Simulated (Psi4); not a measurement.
## Single-point calculation of Si2H5Cl

System: Si2H5Cl, multiplicity 3.
Method: B2PLYP/cc-pVDZ, UKS (Psi4 1.11).

The geometry is that of the parent species in another charge or spin state. The geometry comes from this level: PBE0-D4/def2-TZVP.

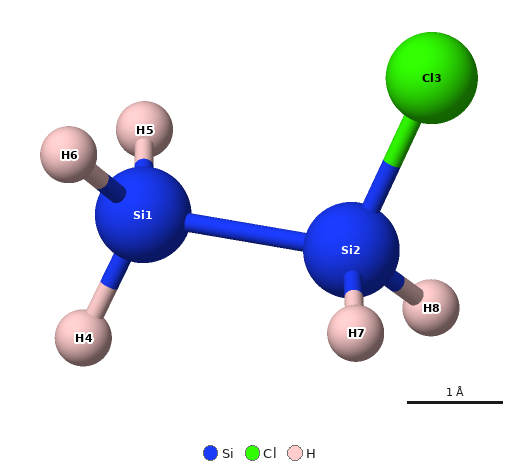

*The input geometry (ball-and-stick view, seen at a tilt; atoms are numbered from 1 in the order of the input).*

## Summary

| quantity | value |
| --- | --- |
| outcome | converged |
| total energy | −1041.587523 hartree |
| SCF energy | −1041.472032 hartree |
| basis functions | 79 |
| ⟨S²⟩ | 2.007 |
| hardware | 1 thread of Intel Xeon (Sapphire Rapids), 32 GiB of memory available, shared host |
| wall time | 32 s |
| peak memory | 1.3 GiB |

## The input (clh5si2_ase.py)
```python
import numpy as np
from ase.calculators.psi4 import Psi4
from ase import Atoms

atoms = Atoms(['Si', 'Si', 'Cl', 'H', 'H', 'H', 'H', 'H'], positions=[
    [-0.706500, 0.881800, -0.390300],
    [0.573400, -0.938800, 0.325900],
    [2.431600, -0.252900, 0.908000],
    [-2.053000, 0.410100, -0.813000],
    [-0.034300, 1.540700, -1.540000],
    [-0.854500, 1.855700, 0.722100],
    [-0.041800, -1.622800, 1.491400],
    [0.777200, -1.930900, -0.759900],
])
calc = Psi4(atoms=atoms, method='b2plyp', basis='cc-pVDZ', memory='2200MB', num_threads=1, charge=0, multiplicity=3, label='calc', reference='uks')
calc.psi4.set_options({'puream': True, 'e_convergence': 1e-09, 'd_convergence': 1e-08, 'scf_type': 'pk', 'dft_radial_points': 99, 'dft_spherical_points': 590, 'num_frozen_docc': 15, 'maxiter': 100})
atoms.calc = calc

print(f'energy: {atoms.get_potential_energy():.6f} eV')
```

Launch command:
```bash
python clh5si2_ase.py
```

## The program's output
```
=> Loading Basis Set <=

    Name: CC-PVDZ
    Role: ORBITAL
    Keyword: BASIS

         ---------------------------------------------------------
                                   SCF
                              UKS Reference
                        1 Threads,   2098 MiB Core
         ---------------------------------------------------------

  ==> Geometry <==

    Molecular point group: c1
    Full point group: C1

    Geometry (in Angstrom), charge = 0, multiplicity = 3:

       Center              X                  Y                   Z               Mass
    ------------   -----------------  -----------------  -----------------  -----------------
         SI          -1.530607536890     0.987920625157    -0.692957484296    27.976926534650
         SI          -0.250707536890    -0.832679374843     0.023242515704    27.976926534650
         CL           1.607492463110    -0.146779374843     0.605342515704    34.968852682000
         H           -2.877107536890     0.516220625157    -1.115657484296     1.007825032230
         H           -0.858407536890     1.646820625157    -1.842657484296     1.007825032230
         H           -1.678607536890     1.961820625157     0.419442515704     1.007825032230
         H           -0.865907536890    -1.516679374843     1.188742515704     1.007825032230
         H           -0.046907536890    -1.824779374843    -1.062557484296     1.007825032230

  Running in c1 symmetry.

  Rotational constants: A =      0.35916  B =      0.07559  C =      0.06531 [cm^-1]
  Rotational constants: A =  10767.33381  B =   2266.20699  C =   1957.86161 [MHz]
  Nuclear repulsion =  191.508261788930213

  Charge       = 0
  Multiplicity = 3
  Electrons    = 50
  Nalpha       = 26
  Nbeta        = 24

  ==> Algorithm <==

  SCF Algorithm Type is PK.
  DIIS enabled.
  MOM disabled.
  Fractional occupation disabled.
  Guess Type is SAD.
  Energy threshold   = 1.00e-09
  Density threshold  = 1.00e-08
  Integral threshold = 1.00e-12

  ==> Primary Basis <==

  Basis Set: CC-PVDZ
    Blend: CC-PVDZ
    Number of shells: 39
    Number of basis functions: 79
    Number of Cartesian functions: 82
    Spherical Harmonics?: true
    Max angular momentum: 2

  ==> DFT Potential <==

   => LibXC <=

    Version 7.1.2

   => Composite Functional: B2PLYP <=

    B2PLYP Double Hybrid Exchange-Correlation Functional

    Deriv               =              1
    GGA                 =           TRUE
    Meta                =          FALSE

    Exchange Hybrid     =           TRUE
    MP2 Hybrid          =           TRUE

   => Exchange Functionals <=

    0.4700     XC_GGA_X_B88

   => Exact (HF) Exchange <=

    0.5300               HF

   => Correlation Functionals <=

    0.7300     XC_GGA_C_LYP

   => MP2 Correlation <=

    0.2700       MP2

   => LibXC Density Thresholds  <==

    XC_GGA_C_LYP:  1.00E-14
    XC_GGA_X_B88:  1.00E-15

   => Molecular Quadrature <=

    Radial Scheme          =       TREUTLER
    Pruning Scheme         =           NONE
    Nuclear Scheme         =       TREUTLER

    Blocking Scheme        =         OCTREE
    BS radius alpha        =              1
    Pruning alpha          =              1
    Radial Points          =             99
    Spherical Points       =            590
    Total Points           =         441086
    Total Blocks           =           3182
    Max Points             =            256
    Max Functions          =             79
    Weights Tolerance      =       1.00E-15

  ==> Integral Setup <==

  Using in-core PK algorithm.
   Calculation information:
      Number of atoms:                   8
      Number of AO shells:              39
      Number of primitives:            175
      Number of atomic orbitals:        82
      Number of basis functions:        79

      Integral cutoff                 1.00e-12
      Number of threads:                 1

  Performing in-core PK
  Using 9988760 doubles for integral storage.
  We computed 292983 shell quartets total.
  Whereas there are 304590 unique shell quartets.

  ==> DiskJK: Disk-Based J/K Matrices <==

    J tasked:                  Yes
    K tasked:                  Yes
    wK tasked:                  No
    Memory [MiB]:              703
    Schwarz Cutoff:          1E-12

  Cached 100.0% of DFT collocation blocks in 0.850 [GiB].

  Minimum eigenvalue in the overlap matrix is 6.8108812550E-03.
  Reciprocal condition number of the overlap matrix is 1.6518062999E-03.
    Using symmetric orthogonalization.

  ==> Pre-Iterations <==

  SCF Guess: Superposition of Atomic Densities via on-the-fly atomic UHF (no occupation information).

   -------------------------
    Irrep   Nso     Nmo
   -------------------------
     A         79      79
   -------------------------
    Total      79      79
   -------------------------

  ==> Iterations <==

                        Total Energy        Delta E     RMS |[F,P]|

   @UKS iter SAD: -1041.26436989894182   -1.04126e+03   0.00000e+00
   @UKS iter   1: -1041.44285768926352   -1.78488e-01   1.99640e-03 ADIIS/DIIS
   @UKS iter   2: -1041.46419355397074   -2.13359e-02   1.08493e-03 ADIIS/DIIS
   @UKS iter   3: -1041.46971795793479   -5.52440e-03   3.47172e-04 ADIIS/DIIS
   @UKS iter   4: -1041.47090023783198   -1.18228e-03   2.34446e-04 ADIIS/DIIS
   @UKS iter   5: -1041.47148286401625   -5.82626e-04   9.68880e-05 DIIS
   @UKS iter   6: -1041.47180087988909   -3.18016e-04   7.23235e-05 DIIS
   @UKS iter   7: -1041.47200217439172   -2.01295e-04   2.33004e-05 DIIS
   @UKS iter   8: -1041.47202484366426   -2.26693e-05   1.07610e-05 DIIS
   @UKS iter   9: -1041.47202980792576   -4.96426e-06   5.32446e-06 DIIS
   @UKS iter  10: -1041.47203160165782   -1.79373e-06   2.74869e-06 DIIS
   @UKS iter  11: -1041.47203208466840   -4.83011e-07   1.65750e-06 DIIS
   @UKS iter  12: -1041.47203226835541   -1.83687e-07   8.96231e-07 DIIS
   @UKS iter  13: -1041.47203232670199   -5.83466e-08   3.54139e-07 DIIS
   @UKS iter  14: -1041.47203233259347   -5.89148e-09   1.27957e-07 DIIS
   @UKS iter  15: -1041.47203233317327   -5.79803e-10   4.54502e-08 DIIS
   @UKS iter  16: -1041.47203233321352   -4.02451e-11   1.64976e-08 DIIS
   @UKS iter  17: -1041.47203233321875   -5.22959e-12   7.25510e-09 DIIS
  Energy and wave function converged.

  ==> Post-Iterations <==

   Electrons on quadrature grid:
      Nalpha   =   26.0000003006 ; deviation = 3.006e-07
      Nbeta    =   24.0000000686 ; deviation = 6.864e-08
      Ntotal   =   50.0000003692 ; deviation = 3.692e-07

   @Spin Contamination Metric:   6.743586026E-03
   @S^2 Expected:                2.000000000E+00
   @S^2 Observed:                2.006743586E+00
   @S   Expected:                1.000000000E+00
   @S   Observed:                1.000000000E+00

    Orbital Energies [Eh]
    ---------------------

    Alpha Occupied:

       1A   -102.914481     2A    -67.299692     3A    -67.295984
       4A     -9.914704     5A     -7.553954     6A     -7.549911
       7A     -7.546297     8A     -5.688008     9A     -5.683991
      10A     -3.946768    11A     -3.941515    12A     -3.939758
      13A     -3.939039    14A     -3.937780    15A     -3.934736
      16A     -0.955246    17A     -0.695125    18A     -0.602972
      19A     -0.470789    20A     -0.459456    21A     -0.441844
      22A     -0.432430    23A     -0.431012    24A     -0.378089
      25A     -0.375868    26A     -0.114484

    Alpha Virtual:

      27A      0.041310    28A      0.048923    29A      0.086341
      30A      0.091487    31A      0.117984    32A      0.122519
      33A      0.245360    34A      0.291843    35A      0.297128
      36A      0.317839    37A      0.322861    38A      0.324467
      39A      0.340925    40A      0.351386    41A      0.375397
      42A      0.478506    43A      0.483232    44A      0.488996
      45A      0.493407    46A      0.508310    47A      0.541152
      48A      0.550688    49A      0.578739    50A      0.627084
      51A      0.675963    52A      0.689751    53A      0.727813
      54A      0.802842    55A      0.829052    56A      0.845561
      57A      0.899323    58A      0.919344    59A      0.933550
      60A      0.959124    61A      0.981779    62A      0.995627
      63A      1.014239    64A      1.308600    65A      1.344601
      66A      1.401852    67A      1.457196    68A      1.457262
      69A      1.581027    70A      1.595804    71A      1.606439
      72A      1.710818    73A      1.728839    74A      1.730269
      75A      1.933300    76A      1.990037    77A      2.021036
      78A      2.084252    79A      2.132999

    Beta Occupied:

       1A   -102.910429     2A    -67.297714     3A    -67.293002
       4A     -9.910244     5A     -7.545787     6A     -7.543790
       7A     -7.542561     8A     -5.685543     9A     -5.680211
      10A     -3.938747    11A     -3.938184    12A     -3.937393
      13A     -3.933494    14A     -3.933003    15A     -3.931485
      16A     -0.927321    17A     -0.642835    18A     -0.578407
      19A     -0.446202    20A     -0.438021    21A     -0.419673
      22A     -0.411482    23A     -0.379726    24A     -0.365170

    Beta Virtual:

      25A     -0.186072    26A      0.055423    27A      0.064308
      28A      0.074171    29A      0.099330    30A      0.116332
      31A      0.130058    32A      0.131935    33A      0.269077
      34A      0.299794    35A      0.308957    36A      0.333004
      37A      0.336728    38A      0.352632    39A      0.360445
      40A      0.368383    41A      0.406155    42A      0.494636
      43A      0.499004    44A      0.500254    45A      0.505404
      46A      0.522073    47A      0.552518    48A      0.566652
      49A      0.593071    50A      0.636704    51A      0.692442
      52A      0.699058    53A      0.750018    54A      0.819555
      55A      0.844982    56A      0.865318    57A      0.920772
      58A      0.934543    59A      0.942390    60A      0.978317
      61A      1.005355    62A      1.015144    63A      1.027414
      64A      1.318112    65A      1.361094    66A      1.410639
      67A      1.467539    68A      1.472594    69A      1.590995
      70A      1.605625    71A      1.617110    72A      1.720191
      73A      1.739229    74A      1.742656    75A      1.942054
      76A      1.999856    77A      2.029048    78A      2.096615
      79A      2.140602

    Final Occupation by Irrep:
              A
    DOCC [    24 ]
    SOCC [     2 ]
    NA   [    26 ]
    NB   [    24 ]

  @UKS Final Energy: -1041.47203233321875

   => Energetics <=

    Nuclear Repulsion Energy =            191.5082617889302128
    One-Electron Energy =               -1821.3984072777677738
    Two-Electron Energy =                 622.7203365399690256
    DFT Exchange-Correlation Energy =     -34.3022233843501709
    Empirical Dispersion Energy =           0.0000000000000000
    VV10 Nonlocal Energy =                  0.0000000000000000
    Total Energy =                      -1041.4720323332187490

  UHF NO Occupations:
  HONO-2 :   24  A 1.9983773
  HONO-1 :   25  A 1.0000000
  HONO-0 :   26  A 1.0000000
  LUNO+0 :   27  A 0.0016227
  LUNO+1 :   28  A 0.0008317
  LUNO+2 :   29  A 0.0004763
  LUNO+3 :   30  A 0.0001972

Computation Completed

Properties will be evaluated at   0.000000,   0.000000,   0.000000 [a0]

Properties computed using the SCF density matrix

 Multipole Moments:

 ------------------------------------------------------------------------------------
     Multipole            Electronic (a.u.)      Nuclear  (a.u.)        Total (a.u.)
 ------------------------------------------------------------------------------------

 L = 1.  Multiply by 2.5417464519 to convert [e a0] to [Debye]
 Dipole X            :          6.8892461           -7.4416977           -0.5524516
 Dipole Y            :         -0.6210874            0.8721677            0.2510803
 Dipole Z            :          2.5955170           -2.8305720           -0.2350550
 Magnitude           :                                                    0.6507649

 ------------------------------------------------------------------------------------

	total time  =         29 seconds =       0.48 minutes

   => Loading Basis Set <=

    Name: (CC-PVDZ AUX)
    Role: RIFIT
    Keyword: DF_BASIS_MP2

	 --------------------------------------------------------
	                          DF-MP2
	      2nd-Order Density-Fitted Moller-Plesset Theory
	              UMP2 Wavefunction,   1 Threads

	 --------------------------------------------------------

	 --------------------------------------------------------
	                 NBF =    79, NAUX =   298
	 --------------------------------------------------------
	   CLASS    FOCC     OCC    AOCC    AVIR     VIR    FVIR
	   ALPHA      15      26      11      53      53       0
	    BETA      15      24       9      55      55       0
	 --------------------------------------------------------

	-----------------------------------------------------------
	 ==================> DF-MP2 Energies <====================
	-----------------------------------------------------------
	 Reference Energy          =   -1041.4720323332187490 [Eh]
	 Singles Energy            =      -0.0000000000000000 [Eh]
	 Same-Spin Energy          =      -0.0947313438477567 [Eh]
	 Opposite-Spin Energy      =      -0.3330100953594280 [Eh]
	 Correlation Energy        =      -0.4277414392071847 [Eh]
	 Total Energy              =   -1041.8997737724259878 [Eh]
	-----------------------------------------------------------
	 ================> DF-SCS-MP2 Energies <==================
	-----------------------------------------------------------
	 SCS Same-Spin Scale       =       0.3333333333333333 [-]
	 SCS Opposite-Spin Scale   =       1.2000000000000000 [-]
	 SCS Same-Spin Energy      =      -0.0315771146159189 [Eh]
	 SCS Opposite-Spin Energy  =      -0.3996121144313136 [Eh]
	 SCS Correlation Energy    =      -0.4311892290472324 [Eh]
	 SCS Total Energy          =   -1041.9032215622660260 [Eh]
	-----------------------------------------------------------

    B2PLYP Energy Summary
    ---------------------
    DFT Reference Energy                  = -1041.4720323332187490
    Scaled MP2 Correlation                =    -0.1154901885859399
    @Final double-hybrid DFT total energy = -1041.5875225218046580

	total time  =          1 seconds =       0.02 minutes
```

## Standard output
```
energy: -28343.040154 eV
```
